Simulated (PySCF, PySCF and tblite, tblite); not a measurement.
# C6H12F2O2Si: telling isomers apart by computed NMR, part 3 of 4

PySCF and tblite. Atoms count from 0. Earlier steps stand in the parts before.

### 11 Shieldings, isomer C, conformer 1: B97-2/pcSseg-1 in cyclohexane

What the job is given:

```
{"job": {"xc": "B97-2", "basis": "pcSseg-1", "solvent": "cyclohexane", "kind": "nmr", "pop": false}, "charge": 0, "multiplicity": 1}
C     -1.856944     1.639901     0.476534
Si    -1.008310     0.035947    -0.092460
C     -1.110241    -1.322269     1.239454
C     -1.664944    -0.567510    -1.777669
C      0.854782     0.463397    -0.322005
O      1.356285     0.887079     0.959576
C      2.627052     0.430540     1.038711
F      3.494059     1.329318     0.445107
O      2.695259    -0.773980     0.376684
C      1.783283    -0.704892    -0.671844
F      2.426768    -0.467265    -1.859935
H     -2.895818     1.464661     0.737873
H     -1.837956     2.399471    -0.299939
H     -1.357706     2.051033     1.349061
H     -0.600427    -1.009555     2.146486
H     -2.141626    -1.539344     1.500351
H     -0.654701    -2.252781     0.911152
H     -2.718374    -0.819749    -1.713962
H     -1.138622    -1.450947    -2.128195
H     -1.559347     0.196413    -2.542724
H      1.035683     1.259222    -1.052205
H      2.963480     0.324076     2.075830
H      1.303612    -1.682573    -0.785801
```

The program printed:

```text
coarse grid: 19928 points
cycle   1  E = -874.9585542701  dE =  1.436e+00  |g| = 1.130e+00  |ddm| = 4.242e+00
cycle   2  E = -874.7707883689  dE =  1.878e-01  |g| = 1.559e+00  |ddm| = 1.515e+00
cycle   3  E = -875.1866741710  dE = -4.159e-01  |g| = 1.078e-01  |ddm| = 9.156e-01
cycle   4  E = -875.1887176982  dE = -2.044e-03  |g| = 4.701e-02  |ddm| = 1.036e-01
cycle   5  E = -875.1891483987  dE = -4.307e-04  |g| = 1.098e-02  |ddm| = 3.558e-02
cycle   6  E = -875.1891658320  dE = -1.743e-05  |g| = 4.316e-03  |ddm| = 8.615e-03
cycle   7  E = -875.1891690386  dE = -3.207e-06  |g| = 5.640e-04  |ddm| = 2.879e-03
final grid: 189264 points
cycle   8  E = -875.2774626360  dE = -9.969e-05  |g| = 1.255e-02  |ddm| = 3.779e-02
cycle   9  E = -875.2774304571  dE =  3.218e-05  |g| = 1.882e-02  |ddm| = 1.680e-02
cycle  10  E = -875.2774845859  dE = -5.413e-05  |g| = 1.035e-03  |ddm| = 1.111e-02
cycle  11  E = -875.2774847469  dE = -1.610e-07  |g| = 2.815e-04  |ddm| = 8.649e-04
cycle  12  E = -875.2774847613  dE = -1.434e-08  |g| = 8.885e-05  |ddm| = 2.654e-04
cycle  13  E = -875.2774847624  dE = -1.098e-09  |g| = 2.774e-05  |ddm| = 6.837e-05
cycle  14  E = -875.2774847625  dE = -1.437e-10  |g| = 5.347e-06  |ddm| = 2.330e-05
converged SCF energy = -875.2774847625

GIAO shielding tensors (ppm)
atom      isotropic    diamagn.    paramagn.     s11        s22        s33       span
  0 C      189.163     254.457     -65.294    184.645    188.276    194.567      9.922
  1 Si     352.894     882.354    -529.461    335.482    354.236    368.963     33.482
  2 C      192.055     255.827     -63.772    188.770    190.076    197.319      8.549
  3 C      189.724     255.113     -65.388    185.785    189.346    194.043      8.258
  4 C      109.635     258.467    -148.833     85.485     98.047    145.372     59.886
  5 O      219.206     401.947    -182.740    146.778    192.886    317.955    171.176
  6 C       63.818     242.022    -178.204     39.564     71.885     80.006     40.442
  7 F      274.675     472.156    -197.481    172.792    281.027    370.204    197.412
  8 O      157.562     399.413    -241.851     89.934    173.340    209.411    119.476
  9 C       72.610     252.093    -179.483     43.052     78.505     96.273     53.220
 10 F      307.896     473.443    -165.547    238.002    328.020    357.665    119.663
 11 H       31.694      30.036       1.659     27.086     28.756     39.241     12.155
 12 H       31.589      31.414       0.175     27.234     28.756     38.776     11.542
 13 H       31.261      32.313      -1.052     26.151     30.079     37.552     11.401
 14 H       31.614      33.264      -1.650     26.666     30.386     37.789     11.123
 15 H       31.796      30.727       1.069     27.079     28.728     39.582     12.503
 16 H       31.905      33.033      -1.128     27.230     29.961     38.525     11.296
 17 H       31.625      30.058       1.567     27.124     28.637     39.113     11.989
 18 H       31.676      32.555      -0.879     26.833     29.989     38.206     11.373
 19 H       31.638      31.711      -0.073     27.325     28.881     38.707     11.382
 20 H       27.663      34.563      -6.900     25.241     27.246     30.502      5.261
 21 H       25.223      27.610      -2.387     21.078     23.593     30.999      9.922
 22 H       25.750      32.948      -7.197     23.010     25.669     28.572      5.562
```

Wall time 74 s (1 thread of Arm Neoverse V1, shared host); peak memory 1.4 GiB.

In short: HOMO -7.91 eV, LUMO 1.09 eV; dipole 3.99 D.

### 12 Single-point energy, isomer C, conformer 1: PBE0/def2-SVP in cyclohexane

Changed since step 11:

```diff
@@ -1,2 +1,2 @@
-{"job": {"xc": "B97-2", "basis": "pcSseg-1", "solvent": "cyclohexane", "kind": "nmr", "pop": false}, "charge": 0, "multiplicity": 1}
+{"job": {"xc": "PBE0", "basis": "def2-SVP", "solvent": "cyclohexane", "kind": "sp"}, "charge": 0, "multiplicity": 1}
 C     -1.856944     1.639901     0.476534
```

The program printed:

```text
coarse grid: 19928 points
cycle   1  E = -873.9034678117  dE =  1.413e+00  |g| = 1.068e+00  |ddm| = 4.841e+00
cycle   2  E = -873.7517963168  dE =  1.517e-01  |g| = 1.422e+00  |ddm| = 1.928e+00
cycle   3  E = -874.1186568061  dE = -3.669e-01  |g| = 9.497e-02  |ddm| = 1.137e+00
cycle   4  E = -874.1202676092  dE = -1.611e-03  |g| = 4.174e-02  |ddm| = 1.143e-01
cycle   5  E = -874.1206416711  dE = -3.741e-04  |g| = 8.774e-03  |ddm| = 4.158e-02
cycle   6  E = -874.1206530540  dE = -1.138e-05  |g| = 3.797e-03  |ddm| = 9.542e-03
cycle   7  E = -874.1206557222  dE = -2.668e-06  |g| = 4.430e-04  |ddm| = 3.106e-03
final grid: 189264 points
cycle   8  E = -874.2505499118  dE = -4.634e-05  |g| = 1.392e-02  |ddm| = 4.084e-02
cycle   9  E = -874.2505240363  dE =  2.588e-05  |g| = 1.837e-02  |ddm| = 2.467e-02
cycle  10  E = -874.2505899097  dE = -6.587e-05  |g| = 1.208e-03  |ddm| = 1.383e-02
cycle  11  E = -874.2505902266  dE = -3.170e-07  |g| = 2.341e-04  |ddm| = 1.196e-03
cycle  12  E = -874.2505902360  dE = -9.348e-09  |g| = 9.842e-05  |ddm| = 2.427e-04
cycle  13  E = -874.2505902375  dE = -1.503e-09  |g| = 2.236e-05  |ddm| = 8.337e-05
cycle  14  E = -874.2505902376  dE = -9.004e-11  |g| = 5.445e-06  |ddm| = 2.567e-05
converged SCF energy = -874.2505902376
```

It took 24 s on 1 thread of Arm Neoverse V1, shared host; peak memory 1 GiB.

Key values: HOMO -8.05 eV, LUMO 1.45 eV; dipole 3.83 D.

### 13 The ensemble, isomer C: properties at B97-2/pcSseg-1 in cyclohexane

What the job is given:

```
{"job": {"study": "conf", "smiles": "C[Si](C)(C)[C@H]1O[C@H](F)O[C@@H]1F", "search": {"seed": 8488, "n_embed": 90, "ff_keep": 18, "window": 2.5, "nmax": 3, "temps": [250, 298.15, 350], "t_ref": 298.15, "order": 0.002}, "level": {"nmr": {"xc": "B97-2", "basis": "pcSseg-1", "solvent": "cyclohexane"}, "sp": {"xc": "PBE0", "basis": "def2-SVP", "solvent": "cyclohexane"}}, "kind": "conf"}, "charge": 0, "multiplicity": 1}
C     -1.856944     1.639901     0.476534
Si    -1.008310     0.035947    -0.092460
C     -1.110241    -1.322269     1.239454
C     -1.664944    -0.567510    -1.777669
C      0.854782     0.463397    -0.322005
O      1.356285     0.887079     0.959576
C      2.627052     0.430540     1.038711
F      3.494059     1.329318     0.445107
O      2.695259    -0.773980     0.376684
C      1.783283    -0.704892    -0.671844
F      2.426768    -0.467265    -1.859935
H     -2.895818     1.464661     0.737873
H     -1.837956     2.399471    -0.299939
H     -1.357706     2.051033     1.349061
H     -0.600427    -1.009555     2.146486
H     -2.141626    -1.539344     1.500351
H     -0.654701    -2.252781     0.911152
H     -2.718374    -0.819749    -1.713962
H     -1.138622    -1.450947    -2.128195
H     -1.559347     0.196413    -2.542724
H      1.035683     1.259222    -1.052205
H      2.963480     0.324076     2.075830
H      1.303612    -1.682573    -0.785801
```

The program printed:

```text
conformer  sym    E(xTB)   E(DFT)   G(298.15 K)  weight  dipole/D
    1     C1      0.000    0.000    0.000   1.0000    3.833

mean shielding (ppm) by class
class atoms           250 K   298.15 K      350 K
  0 C  0,2,3        190.314    190.314    190.314
  1 Si 1            352.894    352.894    352.894
  2 C  4            109.635    109.635    109.635
  3 O  5            219.206    219.206    219.206
  4 C  6             63.818     63.818     63.818
  5 F  7            274.675    274.675    274.675
  6 O  8            157.562    157.562    157.562
  7 C  9              72.61      72.61      72.61
  8 F  10           307.896    307.896    307.896
  9 H  11,12,13      31.644     31.644     31.644
 10 H  20            27.663     27.663     27.663
 11 H  21            25.223     25.223     25.223
 12 H  22             25.75      25.75      25.75
```

The search (ETKDG and KDG, MMFF94s, GFN2-xTB) embedded 90 structures, kept 2 distinct ones after the force field and 1 after xTB; 1 was carried on (window 2.5 kcal/mol at the search's own energies). Energies: PBE0/def2-SVP in cyclohexane with D3(BJ).

Conformer by conformer (298 K):

| no. | group | mirror pair | ΔE xTB | ΔE DFT | ΔG | weight (%) | μ (D) | C0–Si1–C4–O5 (°) | A, B, C (GHz) |
| --- | --- | --- | --- | --- | --- | --- | --- | --- | --- |
| 1 | C1 | no | 0.00 | 0.00 | 0.00 | 100.0 | 3.83 | 61 | 1.46, 0.64, 0.57 |

Energies in kcal/mol. ΔG holds xTB vibrations and rotation, symmetry numbers and mirror pairs.

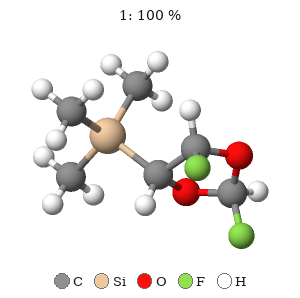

The one conformer.

Shifts against references run at the same level (29Si TMS 354.3, 13C TMS 186.5, 1H TMS 31.81 ppm of shielding), by class of atoms, at 298 K:

| atoms | environment | average |
| --- | --- | --- |
| C6 | sp3 carbon bearing two oxygens | 122.7 |
| C9 | sp3 CH bonded to F and O | 113.9 |
| C4 | sp3 CH bonded to O and Si | 76.9 |
| C0, C2, C3 | methyl carbon bonded to Si | -3.8 |
| H21 | hydrogen on an sp3 carbon bearing two oxygens | 6.59 |
| H22 | hydrogen on an sp3 CH bonded to F and O | 6.06 |
| H20 | hydrogen on an sp3 CH bonded to O and Si | 4.15 |
| H11, H12, H13 and 6 more | hydrogen on a methyl carbon bonded to Si | 0.17 |
| Si1 | silicon bonded to 4 C | 1.5 |
| O8 | ether oxygen | 157.6 (σ) |
| O5 | ether oxygen | 219.2 (σ) |
| F7 | fluorine on an sp3 carbon | 274.7 (σ) |
| F10 | fluorine on an sp3 carbon | 307.9 (σ) |

Effective distances for nuclear Overhauser effects, ⟨r⁻⁶⟩^(−1/6) over all pairs of two classes (Å): H20···H22 2.97; H11···H22 3.36; H11···H20 3.68; H20···H21 3.79; H21···H22 3.87.

### 14 GFN2-xTB relaxation, isomer D, conformer 1

What the job is given:

```
{"job": {"xc": "GFN2-xTB", "basis": "xTB", "kind": "relax"}, "charge": 0, "multiplicity": 1}
C     -0.804600     0.202100     1.812100
Si    -0.934800     0.082000    -0.062300
C     -1.991300    -1.403300    -0.508500
C     -1.691200     1.640900    -0.777700
C      0.827400    -0.196600    -0.791300
O      1.412500    -1.457200    -0.423100
C      2.512500    -1.115000     0.424500
F      3.648200    -1.354000    -0.276400
O      2.510500     0.261400     0.737400
C      1.880200     0.824800    -0.404200
F      1.364200     2.019900    -0.060600
H     -0.206800     1.061000     2.108500
H     -0.364700    -0.695400     2.245000
H     -1.802600     0.325200     2.251800
H     -3.015400    -1.271000    -0.111300
H     -2.071000    -1.500600    -1.586700
H     -1.576500    -2.319500    -0.101700
H     -2.713400     1.761200    -0.401100
H     -1.726300     1.581200    -1.855300
H     -1.106300     2.519800    -0.484000
H      0.686500    -0.190000    -1.881300
H      2.514500    -1.728100     1.335300
H      2.643600     0.978100    -1.179100
```

The program printed:

```text
step      E/eV     max force
  0   -1041.87664    2.257
  1   -1042.02694    0.992
  2   -1042.07109    0.484
  3   -1042.08860    0.507
  4   -1042.12141    0.313
  5   -1042.13153    0.348
  6   -1042.14540    0.326
  7   -1042.15437    0.262
  8   -1042.16124    0.218
  9   -1042.16525    0.194
 10   -1042.16912    0.176
 11   -1042.17319    0.206
 12   -1042.17720    0.183
 13   -1042.18077    0.147
 14   -1042.18446    0.187
 15   -1042.18898    0.209
 16   -1042.19438    0.213
 17   -1042.20010    0.144
 18   -1042.20527    0.161
 19   -1042.20948    0.155
 20   -1042.21300    0.171
 21   -1042.21612    0.128
 22   -1042.21895    0.106
 23   -1042.22182    0.175
 24   -1042.22511    0.224
 25   -1042.22873    0.224
 26   -1042.23206    0.171
 27   -1042.23469    0.113
 28   -1042.23666    0.115
 29   -1042.23819    0.088
 30   -1042.23944    0.084
 31   -1042.24052    0.084
 32   -1042.24149    0.098
 33   -1042.24232    0.113
 34   -1042.24320    0.089
 35   -1042.24421    0.073
 36   -1042.24502    0.073
 37   -1042.24651    0.088
 38   -1042.24821    0.099
 39   -1042.25022    0.152
 40   -1042.25260    0.197
 41   -1042.25598    0.206
 42   -1042.26135    0.219
 43   -1042.26929    0.282
 44   -1042.27774    0.239
 45   -1042.27167    0.813
 46   -1042.28338    0.237
 47   -1042.28974    0.116
 48   -1042.29191    0.118
 49   -1042.29609    0.201
 50   -1042.29802    0.116
 51   -1042.30026    0.100
 52   -1042.30258    0.091
 53   -1042.30394    0.072
 54   -1042.30479    0.089
 55   -1042.30584    0.090
 56   -1042.30708    0.081
 57   -1042.30843    0.084
 58   -1042.30970    0.096
 59   -1042.31072    0.094
 60   -1042.31155    0.085
 61   -1042.31243    0.099
 62   -1042.31364    0.101
 63   -1042.31456    0.092
 64   -1042.31587    0.090
 65   -1042.31692    0.079
 66   -1042.31778    0.060
 67   -1042.31853    0.052
 68   -1042.31947    0.069
 69   -1042.32049    0.077
 70   -1042.32140    0.054
 71   -1042.32207    0.046
 72   -1042.32251    0.040
 73   -1042.32284    0.037
 74   -1042.32284    0.037
 75   -1042.32297    0.024
 76   -1042.32322    0.032
 77   -1042.32333    0.040
 78   -1042.32361    0.038
 79   -1042.32379    0.027
 80   -1042.32397    0.031
 81   -1042.32416    0.037
 82   -1042.32442    0.047
 83   -1042.32473    0.038
 84   -1042.32502    0.030
 85   -1042.32523    0.027
 86   -1042.32538    0.034
 87   -1042.32550    0.027
 88   -1042.32560    0.018
 89   -1042.32568    0.019
 90   -1042.32575    0.026
 91   -1042.32581    0.026
 92   -1042.32588    0.018
 93   -1042.32595    0.019
 94   -1042.32602    0.024
 95   -1042.32611    0.032
 96   -1042.32620    0.029
 97   -1042.32628    0.024
 98   -1042.32635    0.025
 99   -1042.32643    0.023
100   -1042.32652    0.031
101   -1042.32659    0.025
102   -1042.32665    0.017
103   -1042.32669    0.014
104   -1042.32671    0.013
105   -1042.32673    0.013
106   -1042.32675    0.011
107   -1042.32678    0.013
108   -1042.32681    0.013
109   -1042.32685    0.023
110   -1042.32690    0.026
111   -1042.32696    0.025
112   -1042.32702    0.025
113   -1042.32708    0.020
114   -1042.32715    0.026
115   -1042.32722    0.027
116   -1042.32728    0.024
117   -1042.32733    0.019
118   -1042.32736    0.014
119   -1042.32738    0.014
120   -1042.32740    0.010
121   -1042.32742    0.012
122   -1042.32744    0.010
123   -1042.32746    0.012
124   -1042.32748    0.015
125   -1042.32750    0.014
126   -1042.32752    0.011
127   -1042.32753    0.008
128   -1042.32755    0.008
129   -1042.32756    0.009
130   -1042.32757    0.008
131   -1042.32758    0.006
132   -1042.32759    0.006
133   -1042.32759    0.007
134   -1042.32760    0.009
135   -1042.32762    0.009
136   -1042.32764    0.009
137   -1042.32766    0.007
138   -1042.32767    0.007
139   -1042.32768    0.006
140   -1042.32768    0.006
141   -1042.32769    0.005
142   -1042.32769    0.005
143   -1042.32769    0.006
144   -1042.32770    0.008
145   -1042.32770    0.007
146   -1042.32771    0.004
```

The energy fell by 0.451 eV, and the atoms moved 0.44 Å (root mean square).

### 15 Shieldings, isomer D, conformer 1: B97-2/pcSseg-1 in cyclohexane

What the job is given:

```
{"job": {"xc": "B97-2", "basis": "pcSseg-1", "solvent": "cyclohexane", "kind": "nmr", "pop": false}, "charge": 0, "multiplicity": 1}
C     -1.023864     0.236969     1.911240
Si    -1.003305     0.087209     0.017718
C     -2.012026    -1.415797    -0.575342
C     -1.556939     1.684260    -0.863722
C      0.807891    -0.272596    -0.550116
O      1.359220    -1.270452     0.325340
C      2.693936    -1.086949     0.287570
F      3.236361    -1.781509    -0.790382
O      2.973138     0.248120     0.091269
C      1.815987     0.856688    -0.388043
F      1.400059     1.772254     0.554213
H     -0.457299     1.100270     2.247077
H     -0.587118    -0.645732     2.369985
H     -2.038742     0.339312     2.283724
H     -3.035158    -1.360999    -0.218022
H     -2.047499    -1.477309    -1.659326
H     -1.582176    -2.342613    -0.207252
H     -2.597975     1.898674    -0.646055
H     -1.459283     1.606408    -1.943160
H     -0.972222     2.539572    -0.539059
H      0.870395    -0.640608    -1.580148
H      3.194807    -1.485789     1.176419
H      2.017059     1.437602    -1.293849
```

The program printed:

```text
coarse grid: 19928 points
cycle   1  E = -874.9602543619  dE =  1.438e+00  |g| = 1.129e+00  |ddm| = 4.235e+00
cycle   2  E = -874.7707878500  dE =  1.895e-01  |g| = 1.563e+00  |ddm| = 1.578e+00
cycle   3  E = -875.1887926327  dE = -4.180e-01  |g| = 1.100e-01  |ddm| = 9.528e-01
cycle   4  E = -875.1908923735  dE = -2.100e-03  |g| = 4.759e-02  |ddm| = 1.051e-01
cycle   5  E = -875.1913239963  dE = -4.316e-04  |g| = 1.113e-02  |ddm| = 3.583e-02
cycle   6  E = -875.1913417161  dE = -1.772e-05  |g| = 4.436e-03  |ddm| = 9.192e-03
cycle   7  E = -875.1913451191  dE = -3.403e-06  |g| = 5.628e-04  |ddm| = 3.038e-03
final grid: 189264 points
cycle   8  E = -875.2791961219  dE = -9.668e-05  |g| = 1.215e-02  |ddm| = 3.569e-02
cycle   9  E = -875.2791670723  dE =  2.905e-05  |g| = 1.804e-02  |ddm| = 1.713e-02
cycle  10  E = -875.2792167480  dE = -4.968e-05  |g| = 9.840e-04  |ddm| = 1.112e-02
cycle  11  E = -875.2792168844  dE = -1.364e-07  |g| = 3.001e-04  |ddm| = 7.815e-04
cycle  12  E = -875.2792169008  dE = -1.636e-08  |g| = 9.501e-05  |ddm| = 2.863e-04
cycle  13  E = -875.2792169020  dE = -1.249e-09  |g| = 2.940e-05  |ddm| = 7.738e-05
cycle  14  E = -875.2792169022  dE = -1.605e-10  |g| = 5.007e-06  |ddm| = 2.305e-05
converged SCF energy = -875.2792169022

GIAO shielding tensors (ppm)
atom      isotropic    diamagn.    paramagn.     s11        s22        s33       span
  0 C      189.079     255.264     -66.185    182.388    190.005    194.845     12.457
  1 Si     352.404     881.818    -529.414    333.428    348.995    374.790     41.362
  2 C      187.815     254.476     -66.662    182.821    187.009    193.614     10.793
  3 C      189.037     255.189     -66.152    184.722    188.640    193.747      9.025
  4 C      110.076     259.437    -149.360     79.666    106.821    143.742     64.077
  5 O      228.027     401.488    -173.461    155.879    220.210    307.993    152.114
  6 C       61.961     241.001    -179.040     36.860     70.899     78.124     41.264
  7 F      271.113     472.780    -201.666    156.263    281.417    375.660    219.397
  8 O      160.209     398.826    -238.617    129.133    142.981    208.514     79.381
  9 C       71.401     246.277    -174.877     43.368     73.621     97.213     53.845
 10 F      318.404     479.539    -161.136    225.341    346.471    383.400    158.058
 11 H       31.483      32.781      -1.299     26.253     30.411     37.784     11.531
 12 H       31.300      32.802      -1.502     26.537     30.039     37.323     10.786
 13 H       31.804      30.536       1.268     27.182     28.688     39.541     12.359
 14 H       31.707      30.050       1.658     27.215     28.793     39.115     11.899
 15 H       31.660      31.601       0.059     27.345     28.926     38.710     11.365
 16 H       31.307      32.211      -0.904     26.425     29.865     37.630     11.205
 17 H       31.658      30.114       1.544     27.114     28.638     39.221     12.107
 18 H       31.712      32.065      -0.353     27.583     28.972     38.580     10.997
 19 H       31.432      32.548      -1.116     26.105     30.526     37.665     11.559
 20 H       27.782      35.009      -7.227     24.639     27.536     31.171      6.532
 21 H       25.031      27.303      -2.272     21.123     23.456     30.513      9.389
 22 H       25.490      30.621      -5.131     21.898     25.202     29.370      7.472
```

Run time: 65 s. Hardware: 1 thread of Arm Neoverse V1, shared host; peak memory 1.4 GiB.

Key values: HOMO -8.11 eV, LUMO 1.16 eV; dipole 2.46 D.

### 16 Single-point energy, isomer D, conformer 1: PBE0/def2-SVP in cyclohexane

Changed since step 15:

```diff
@@ -1,2 +1,2 @@
-{"job": {"xc": "B97-2", "basis": "pcSseg-1", "solvent": "cyclohexane", "kind": "nmr", "pop": false}, "charge": 0, "multiplicity": 1}
+{"job": {"xc": "PBE0", "basis": "def2-SVP", "solvent": "cyclohexane", "kind": "sp"}, "charge": 0, "multiplicity": 1}
 C     -1.023864     0.236969     1.911240
```

The program printed:

```text
coarse grid: 19928 points
cycle   1  E = -873.9080966569  dE =  1.416e+00  |g| = 1.062e+00  |ddm| = 4.848e+00
cycle   2  E = -873.7578256813  dE =  1.503e-01  |g| = 1.415e+00  |ddm| = 1.965e+00
cycle   3  E = -874.1219210626  dE = -3.641e-01  |g| = 9.594e-02  |ddm| = 1.151e+00
cycle   4  E = -874.1235421345  dE = -1.621e-03  |g| = 4.180e-02  |ddm| = 1.141e-01
cycle   5  E = -874.1239133497  dE = -3.712e-04  |g| = 8.757e-03  |ddm| = 4.133e-02
cycle   6  E = -874.1239244461  dE = -1.110e-05  |g| = 3.888e-03  |ddm| = 9.970e-03
cycle   7  E = -874.1239272429  dE = -2.797e-06  |g| = 4.316e-04  |ddm| = 3.250e-03
final grid: 189264 points
cycle   8  E = -874.2534929775  dE = -4.378e-05  |g| = 1.397e-02  |ddm| = 3.602e-02
cycle   9  E = -874.2534668771  dE =  2.610e-05  |g| = 1.845e-02  |ddm| = 2.498e-02
cycle  10  E = -874.2535333659  dE = -6.649e-05  |g| = 1.233e-03  |ddm| = 1.397e-02
cycle  11  E = -874.2535336951  dE = -3.292e-07  |g| = 2.238e-04  |ddm| = 1.230e-03
cycle  12  E = -874.2535337033  dE = -8.245e-09  |g| = 1.022e-04  |ddm| = 2.482e-04
cycle  13  E = -874.2535337050  dE = -1.641e-09  |g| = 2.287e-05  |ddm| = 8.596e-05
cycle  14  E = -874.2535337051  dE = -9.732e-11  |g| = 5.962e-06  |ddm| = 2.634e-05
converged SCF energy = -874.2535337051
```

Run time: 26 s. Hardware: 1 thread of Arm Neoverse V1, shared host; peak memory 1 GiB.

Key values: HOMO -8.25 eV, LUMO 1.52 eV; dipole 2.37 D.

(Part 3 of 4 ends here.)
